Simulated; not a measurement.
# Bands of MoSeS along high-symmetry lines by PBE and HSE06

A single layer of MoSeS with a hexagonal cell, 3.2 Å from its lowest to its highest nuclei; a = 3.252 Å in the plane. The same cell and path were run with PBE and HSE06. Each set has its zero at its own valence-band top.

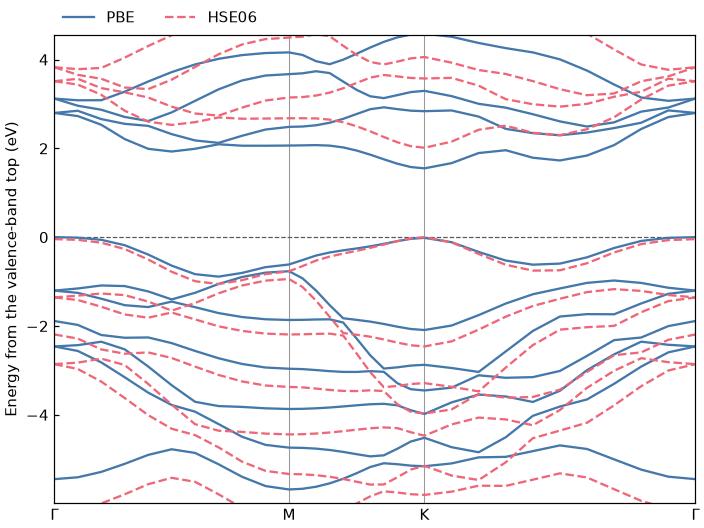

| functional | gap on the path (eV) | smallest vertical gap (eV) | valence top | conduction bottom |
| --- | --- | --- | --- | --- |
| PBE | 1.55 | 1.56 | Γ | K |
| HSE06 | 2.01 | 2.01 | K | K |

HSE06 gives the widest gap on this path, 2.01 eV, and PBE the narrowest, 1.55 eV: 0.46 eV apart. The place of a band edge changes with the functional, as the table shows. Spin–orbit coupling isn't included.

Unless a measurement is named, the values are calculated.

Wall times of the underlying runs (SCF and bands, MoSeS, 3 atoms, cutoff 420 eV), all on 12 threads of Arm Neoverse V2, shared host:

| level | k-mesh | wall time |
| --- | --- | --- |
| PBE | 12×12×1 | 38 s |
| HSE06 | 6×6×1 | 2 min |
